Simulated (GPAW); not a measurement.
# NiI2 monolayer: a ladder in the plane-wave cutoff, part 2 of 2

Aim: see how far moments and order energies of NiI2 monolayer move with the plane-wave cutoff, and what each rung costs.

GPAW 26.7.0; revPBE with U = 7.5 eV on Ni d; plane waves with GPAW's PAW setups, scalar-relativistic.

So far. Step 5 (Rung 2 (325 eV), start antiferro q=(0,1/2,0) +-): This start lies +4.2 meV a seeded atom from the first, a change of +0.1 meV since rung 1; its largest moment is 1.75 μB. Step 6 (Rung 3 (400 eV), start ferro +): The largest moment is that of rung 2, at 1.2 times its CPU time.

### 7. Rung 3 (400 eV), start antiferro q=(0,1/2,0) +-

order2.py reads:

```python
import json
import numpy as np
from ase import Atoms
from ase.parallel import paropen, parprint
from gpaw import GPAW

atoms = Atoms(['Ni', 'Ni', 'I', 'I', 'I', 'I'],
    cell=[[3.892, 0.0, 0.0],
         [-3.892, 6.741142, 0.0],
         [0.0, 0.0, 18.272333]],
    scaled_positions=[[0.0, 0.0, 0.5],
         [0.0, 0.5, 0.5],
         [0.666667, 0.1666665, 0.589543],
         [0.666667, 0.6666665, 0.589543],
         [0.333333, 0.3333335, 0.410457],
         [0.333333, 0.8333335, 0.410457]],
    pbc=True,
    magmoms=[2.0, -2.0, 0.0, 0.0, 0.0, 0.0])
atoms.calc = GPAW(mode={'name': 'pw', 'ecut': 400},
    xc='revPBE',
    kpts={'size': (6, 3, 1), 'gamma': True},
    occupations={'name': 'fermi-dirac', 'width': 0.05},
    convergence={'density': 1e-05, 'energy': 1e-05},
    maxiter=200,
    setups={'Ni': ':d,7.5'},
    symmetry={'tolerance': 1e-4},
    txt='order2.txt')
e = atoms.get_potential_energy(force_consistent=True)
res = {'free_energy': e, 'energy_sigma0': atoms.get_potential_energy(), 'fermi_energy': atoms.calc.get_fermi_level()}
res['moments'] = atoms.get_magnetic_moments().tolist()
res['total'] = atoms.get_magnetic_moment()
parprint('site moments (muB):', np.round(res['moments'], 3))
parprint(f"total moment: {res['total']:.3f} muB")
parprint(f'free energy: {e:.6f} eV')
atoms.calc.write('order2.gpw')
with paropen('results.json', 'w') as f:
    json.dump(res, f)
```

Launch:

```sh
> OMP_NUM_THREADS=1 mpirun -n 2 gpaw python order2.py > order2.log
```

Numbers of over 12 decimals in the logs are rounded to 6 here.

Output:

```text
site moments (muB): [ 1.753 -1.753  0.024 -0.024 -0.024  0.024]
total moment: 0.000 muB
free energy: -16.258312 eV

--- order2.txt ---
Input parameters:
  mode=PW(ecut=400),
  convergence={'density': 1e-05, 'energy': 1e-05},
  kpts=MonkhorstPack(size=(6, 3, 1), gamma=True),
  maxiter=200,
  occupations=Occupations(name='fermi-dirac', width=0.05),
  setups={'Ni': ':d,7.5'},
  symmetry=Symmetry(tolerance=0.0001),
[...]
|         36 |         3.364 |     0.000 |         3.364 |     0.000 |
|         37 |         3.506 |     0.000 |         3.456 |     0.000 |
|        ... |               |           |               |           |
|         39 |         4.842 |     0.000 |         4.842 |     0.000 |

Gap: 2.809 eV
Transition (v -> c):
  (s=1, k=1, n=29, [0.00, 0.33, 0.00]) -> (s=1, k=9, n=30, [0.50, 0.33, 0.00])
Direct/indirect transitions are different
Direct gap: 2.915 eV
Transition at: (s=1, k=3, n=29, [0.17, 0.00, 0.00])

[key lines of the parts left out:]
Free energy:     -16.258312
Converged in 27 steps
dipole moment: (-7.839529, -13.578343, 0.000327)  # |e|*Ang
Fermi level: -0.928
```

Wall time 2.6 min (2 MPI ranks of Arm Neoverse V2, shared host); peak memory 0.77 GiB.

This step gave:

- magnetization: 0 μB
- final state: antiferromagnetic
- largest moment: 1.753 μB

This start lies +4.2 meV a seeded atom from the first, a change of +0.0 meV since rung 2; its largest moment is 1.75 μB.

### 8. Rung 4 (500 eV), start ferro +

order1.py reads:

```python
import json
import numpy as np
from ase import Atoms
from ase.parallel import paropen, parprint
from gpaw import GPAW

atoms = Atoms(['Ni', 'I', 'I'],
    cell=[[3.892, 0.0, 0.0],
         [-1.946, 3.370571, 0.0],
         [0.0, 0.0, 18.272333]],
    scaled_positions=[[0.0, 0.0, 0.5],
         [0.666667, 0.333333, 0.589543],
         [0.333333, 0.666667, 0.410457]],
    pbc=True,
    magmoms=[2.0, 0.0, 0.0])
atoms.calc = GPAW(mode={'name': 'pw', 'ecut': 500},
    xc='revPBE',
    kpts={'size': (6, 6, 1), 'gamma': True},
    occupations={'name': 'fermi-dirac', 'width': 0.05},
    convergence={'density': 1e-05, 'energy': 1e-05},
    maxiter=200,
    setups={'Ni': ':d,7.5'},
    symmetry={'tolerance': 1e-4},
    txt='order1.txt')
e = atoms.get_potential_energy(force_consistent=True)
res = {'free_energy': e, 'energy_sigma0': atoms.get_potential_energy(), 'fermi_energy': atoms.calc.get_fermi_level()}
res['moments'] = atoms.get_magnetic_moments().tolist()
res['total'] = atoms.get_magnetic_moment()
parprint('site moments (muB):', np.round(res['moments'], 3))
parprint(f"total moment: {res['total']:.3f} muB")
parprint(f'free energy: {e:.6f} eV')
atoms.calc.write('order1.gpw')
with paropen('results.json', 'w') as f:
    json.dump(res, f)
```

Launch:

```sh
> OMP_NUM_THREADS=1 mpirun -n 2 gpaw python order1.py > order1.log
```

Output:

```text
site moments (muB): [1.749 0.07  0.07 ]
total moment: 2.000 muB
free energy: -8.181676 eV

--- order1.txt ---
Input parameters:
  mode=PW(ecut=500),
  convergence={'density': 1e-05, 'energy': 1e-05},
  kpts=MonkhorstPack(size=(6, 6, 1), gamma=True),
  maxiter=200,
  occupations=Occupations(name='fermi-dirac', width=0.05),
  setups={'Ni': ':d,7.5'},
  symmetry=Symmetry(tolerance=0.0001),
  xc=XC(name='revPBE')

[...]
|         17 |         3.091 |     0.000 |         3.152 |     0.000 |
|         18 |         3.315 |     0.000 |         3.342 |     0.000 |
|         19 |         3.339 |     0.000 |         3.398 |     0.000 |

Gap: 2.695 eV
Transition (v -> c):
  (s=0, k=0, n=15, [0.00, 0.00, 0.00]) -> (s=1, k=2, n=14, [0.33, -0.17, 0.00])
Direct/indirect transitions are different
Direct gap: 2.768 eV
Transition at: (s=0->1, k=1, n=15, [0.17, 0.00, 0.00])

[key lines of the parts left out:]
Free energy:      -8.181676
Converged in 24 steps
dipole moment: (-3.918639, -6.787282, 0.000163)  # |e|*Ang
Fermi level: -0.886
```

Elapsed: 34 s, on 2 MPI ranks; peak memory 0.53 GiB; 69 s of CPU time.

This step gave:

- magnetization: 2 μB
- final state: ferromagnetic
- largest moment: 1.749 μB

The largest moment is that of rung 3, at 1.4 times its CPU time.

### 9. Rung 4 (500 eV), start antiferro q=(0,1/2,0) +-

order2.py is the script of step 7 with these lines changed:

```diff
@@ -18,3 +18,3 @@
     magmoms=[2.0, -2.0, 0.0, 0.0, 0.0, 0.0])
-atoms.calc = GPAW(mode={'name': 'pw', 'ecut': 400},
+atoms.calc = GPAW(mode={'name': 'pw', 'ecut': 500},
     xc='revPBE',
```

Launch:

```sh
> OMP_NUM_THREADS=1 mpirun -n 2 gpaw python order2.py > order2.log
```

Output:

```text
site moments (muB): [ 1.753 -1.753  0.024 -0.024 -0.024  0.024]
total moment: -0.000 muB
free energy: -16.354959 eV

--- order2.txt ---
Input parameters:
  mode=PW(ecut=500),
  convergence={'density': 1e-05, 'energy': 1e-05},
  kpts=MonkhorstPack(size=(6, 3, 1), gamma=True),
  maxiter=200,
  occupations=Occupations(name='fermi-dirac', width=0.05),
  setups={'Ni': ':d,7.5'},
  symmetry=Symmetry(tolerance=0.0001),
[...]
|         36 |         3.364 |     0.000 |         3.364 |     0.000 |
|         37 |         3.411 |     0.000 |         3.420 |     0.000 |
|        ... |               |           |               |           |
|         39 |         4.843 |     0.000 |         4.843 |     0.000 |

Gap: 2.805 eV
Transition (v -> c):
  (s=1, k=1, n=29, [0.00, 0.33, 0.00]) -> (s=1, k=9, n=30, [0.50, 0.33, 0.00])
Direct/indirect transitions are different
Direct gap: 2.911 eV
Transition at: (s=1, k=2, n=29, [0.17, -0.33, 0.00])

[key lines of the parts left out:]
Free energy:     -16.354959
Converged in 28 steps
dipole moment: (-7.838744, -13.576982, 0.000327)  # |e|*Ang
Fermi level: -0.930
```

Wall time 3.6 min (2 MPI ranks); peak memory 0.97 GiB; 7.2 min of CPU time.

Read from the output:

```
magnetization  : 0 μB
final state    : antiferromagnetic
largest moment : 1.753 μB
```

This start lies +4.2 meV a seeded atom from the first, a change of +0.0 meV since rung 3; its largest moment is 1.75 μB.

### 10. Rung 5 (650 eV), start ferro +

order1.py is the script of step 8 with these lines changed:

```diff
@@ -15,3 +15,3 @@
     magmoms=[2.0, 0.0, 0.0])
-atoms.calc = GPAW(mode={'name': 'pw', 'ecut': 500},
+atoms.calc = GPAW(mode={'name': 'pw', 'ecut': 650},
     xc='revPBE',
```

Launch:

```sh
> OMP_NUM_THREADS=1 mpirun -n 2 gpaw python order1.py > order1.log
```

Output:

```text
site moments (muB): [1.749 0.07  0.07 ]
total moment: 2.000 muB
free energy: -8.188235 eV

--- order1.txt ---
Input parameters:
  mode=PW(ecut=650),
  convergence={'density': 1e-05, 'energy': 1e-05},
  kpts=MonkhorstPack(size=(6, 6, 1), gamma=True),
  maxiter=200,
  occupations=Occupations(name='fermi-dirac', width=0.05),
  setups={'Ni': ':d,7.5'},
  symmetry=Symmetry(tolerance=0.0001),
  xc=XC(name='revPBE')

[...]
|         17 |         3.090 |     0.000 |         3.152 |     0.000 |
|         18 |         3.316 |     0.000 |         3.345 |     0.000 |
|         19 |         3.371 |     0.000 |         3.435 |     0.000 |

Gap: 2.695 eV
Transition (v -> c):
  (s=0, k=0, n=15, [0.00, 0.00, 0.00]) -> (s=1, k=2, n=14, [0.33, -0.17, 0.00])
Direct/indirect transitions are different
Direct gap: 2.768 eV
Transition at: (s=0->1, k=1, n=15, [0.17, 0.00, 0.00])

[key lines of the parts left out:]
Free energy:      -8.188235
Converged in 24 steps
dipole moment: (-3.918540, -6.787111, 0.000163)  # |e|*Ang
Fermi level: -0.890
```

The job ended after 48 s (2 MPI ranks; peak memory 0.68 GiB; 96 s of CPU time).

Read from the output:

```yaml
magnetization: 2 μB
final_state: ferromagnetic
largest_moment: 1.749 μB
```

The largest moment is that of rung 4, at 1.4 times its CPU time.

### 11. Rung 5 (650 eV), start antiferro q=(0,1/2,0) +-

order2.py is the script of step 9 with these lines changed:

```diff
@@ -18,3 +18,3 @@
     magmoms=[2.0, -2.0, 0.0, 0.0, 0.0, 0.0])
-atoms.calc = GPAW(mode={'name': 'pw', 'ecut': 500},
+atoms.calc = GPAW(mode={'name': 'pw', 'ecut': 650},
     xc='revPBE',
```

Launch:

```sh
> OMP_NUM_THREADS=1 mpirun -n 2 gpaw python order2.py > order2.log
```

Output:

```text
site moments (muB): [ 1.753 -1.753  0.024 -0.024 -0.024  0.024]
total moment: -0.000 muB
free energy: -16.368079 eV

--- order2.txt ---
Input parameters:
  mode=PW(ecut=650),
  convergence={'density': 1e-05, 'energy': 1e-05},
  kpts=MonkhorstPack(size=(6, 3, 1), gamma=True),
  maxiter=200,
  occupations=Occupations(name='fermi-dirac', width=0.05),
  setups={'Ni': ':d,7.5'},
  symmetry=Symmetry(tolerance=0.0001),
[...]
|         36 |         3.363 |     0.000 |         3.363 |     0.000 |
|         37 |         3.626 |     0.000 |         4.057 |     0.000 |
|        ... |               |           |               |           |
|         39 |         4.842 |     0.000 |         4.842 |     0.000 |

Gap: 2.805 eV
Transition (v -> c):
  (s=0, k=1, n=29, [0.00, 0.33, 0.00]) -> (s=0, k=9, n=30, [0.50, 0.33, 0.00])
Direct/indirect transitions are different
Direct gap: 2.911 eV
Transition at: (s=0, k=2, n=29, [0.17, -0.33, 0.00])

[key lines of the parts left out:]
Free energy:     -16.368079
Converged in 28 steps
dipole moment: (-7.838545, -13.576638, 0.000327)  # |e|*Ang
Fermi level: -0.931
```

Run time: 5.1 min. Hardware: 2 MPI ranks; peak memory 1.3 GiB; 10 min of CPU time.

This step gave:

* magnetization: 0 μB
* final state: antiferromagnetic
* largest moment: 1.753 μB

This start lies +4.2 meV a seeded atom from the first, a change of -0.0 meV since rung 4; its largest moment is 1.75 μB.

### 12. Rung 6 (800 eV), start ferro +

order1.py is the script of step 10 with these lines changed:

```diff
@@ -15,3 +15,3 @@
     magmoms=[2.0, 0.0, 0.0])
-atoms.calc = GPAW(mode={'name': 'pw', 'ecut': 650},
+atoms.calc = GPAW(mode={'name': 'pw', 'ecut': 800},
     xc='revPBE',
```

Launch:

```sh
> OMP_NUM_THREADS=1 mpirun -n 2 gpaw python order1.py > order1.log
```

Output:

```text
site moments (muB): [1.749 0.07  0.07 ]
total moment: 2.000 muB
free energy: -8.188888 eV

--- order1.txt ---
Input parameters:
  mode=PW(ecut=800),
  convergence={'density': 1e-05, 'energy': 1e-05},
  kpts=MonkhorstPack(size=(6, 6, 1), gamma=True),
  maxiter=200,
  occupations=Occupations(name='fermi-dirac', width=0.05),
  setups={'Ni': ':d,7.5'},
  symmetry=Symmetry(tolerance=0.0001),
  xc=XC(name='revPBE')

[...]
|         17 |         3.090 |     0.000 |         3.152 |     0.000 |
|         18 |         3.315 |     0.000 |         3.344 |     0.000 |
|         19 |         3.401 |     0.000 |         3.469 |     0.000 |

Gap: 2.695 eV
Transition (v -> c):
  (s=0, k=0, n=15, [0.00, 0.00, 0.00]) -> (s=1, k=2, n=14, [0.33, -0.17, 0.00])
Direct/indirect transitions are different
Direct gap: 2.768 eV
Transition at: (s=0->1, k=1, n=15, [0.17, 0.00, 0.00])

[key lines of the parts left out:]
Free energy:      -8.188888
Converged in 24 steps
dipole moment: (-3.918533, -6.787098, 0.000163)  # |e|*Ang
Fermi level: -0.887
```

It took 69 s on 2 MPI ranks; peak memory 0.79 GiB; 2.3 min of CPU time.

Read from the output:

```yaml
magnetization: 2 μB
final_state: ferromagnetic
largest_moment: 1.749 μB
```

The largest moment is that of rung 5, at 1.4 times its CPU time.

### 13. Rung 6 (800 eV), start antiferro q=(0,1/2,0) +-

order2.py is the script of step 11 with these lines changed:

```diff
@@ -18,3 +18,3 @@
     magmoms=[2.0, -2.0, 0.0, 0.0, 0.0, 0.0])
-atoms.calc = GPAW(mode={'name': 'pw', 'ecut': 650},
+atoms.calc = GPAW(mode={'name': 'pw', 'ecut': 800},
     xc='revPBE',
```

Launch:

```sh
> OMP_NUM_THREADS=1 mpirun -n 2 gpaw python order2.py > order2.log
```

Output:

```text
site moments (muB): [ 1.753 -1.753  0.024 -0.024 -0.024  0.024]
total moment: 0.000 muB
free energy: -16.369387 eV

--- order2.txt ---
Input parameters:
  mode=PW(ecut=800),
  convergence={'density': 1e-05, 'energy': 1e-05},
  kpts=MonkhorstPack(size=(6, 3, 1), gamma=True),
  maxiter=200,
  occupations=Occupations(name='fermi-dirac', width=0.05),
  setups={'Ni': ':d,7.5'},
  symmetry=Symmetry(tolerance=0.0001),
[...]
|         36 |         3.363 |     0.000 |         3.363 |     0.000 |
|         37 |         4.056 |     0.000 |         4.056 |     0.000 |
|        ... |               |           |               |           |
|         39 |         4.847 |     0.000 |         4.847 |     0.000 |

Gap: 2.805 eV
Transition (v -> c):
  (s=1, k=1, n=29, [0.00, 0.33, 0.00]) -> (s=1, k=9, n=30, [0.50, 0.33, 0.00])
Direct/indirect transitions are different
Direct gap: 2.911 eV
Transition at: (s=1, k=2, n=29, [0.17, -0.33, 0.00])

[key lines of the parts left out:]
Free energy:     -16.369387
Converged in 28 steps
dipole moment: (-7.838531, -13.576614, 0.000327)  # |e|*Ang
Fermi level: -0.931
```

The job ended after 8.1 min (2 MPI ranks; peak memory 1.6 GiB; 16 min of CPU time).

This step gave:

```
magnetization  : 0 μB
final state    : antiferromagnetic
largest moment : 1.753 μB
```

This start lies +4.2 meV a seeded atom from the first, a change of -0.0 meV since rung 5; its largest moment is 1.75 μB.

### 14. The rungs together

Ladder, by row:

| rung | cutoff (eV) | state from the first start | state from the second start | second less first (meV a seeded atom) | moment, first (μB) | moment, second (μB) | CPU time (s) |
| --- | --- | --- | --- | --- | --- | --- | --- |
| 1 | 250 | ferromagnetic | antiferromagnetic | 4.111 | 1.748 | 1.752 | 158.4 |
| 2 | 325 | ferromagnetic | antiferromagnetic | 4.172 | 1.748 | 1.753 | 273.9 |
| 3 | 400 | ferromagnetic | antiferromagnetic | 4.19 | 1.749 | 1.753 | 358.1 |
| 4 | 500 | ferromagnetic | antiferromagnetic | 4.196 | 1.749 | 1.753 | 501 |
| 5 | 650 | ferromagnetic | antiferromagnetic | 4.196 | 1.749 | 1.753 | 711.1 |
| 6 | 800 | ferromagnetic | antiferromagnetic | 4.195 | 1.749 | 1.753 | 1113 |

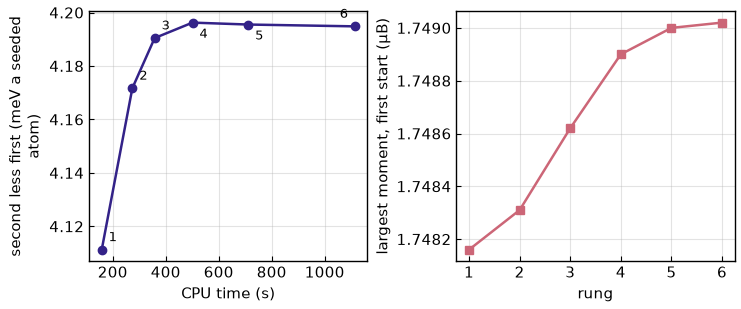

Result against cost, rungs numbered as in the table, and the moment by rung.

### 15. Outcome

```
range of the moment in the table, first start           : 1.75 to 1.75 μB
range of CPU time                                       : 2.6 min to 19 min
range of the energy difference                          : 4.11 to 4.20 meV a seeded atom
first rung from which all stay within 2 meV of the last : 1
```

**Reading.** From rung 1 on the result stays within 0.084 meV of the last rung, inside the margin of 2 meV set for it, at 14 % of the last rung's cost. The first start ends lower on every rung of the table; whether functional and cell give the true order is another question.

[Logs and program files are shortened in this print: banners, set-up blocks, solver, clock and traceback lines can be left out without a mark of their own.]

[Logs are printed without paths, hosts, clocks, repeated set-up lines and the standing remarks that a program may print on its own settings, such as how far it seeks lower states.]

[Hosts, paths, dates, database ids (printed as entryN), source tags and the programs' standing remarks are cut or masked in the printed files.]

[Where a cell is said to come from a database of computed structures, the database is the Materials Project.]
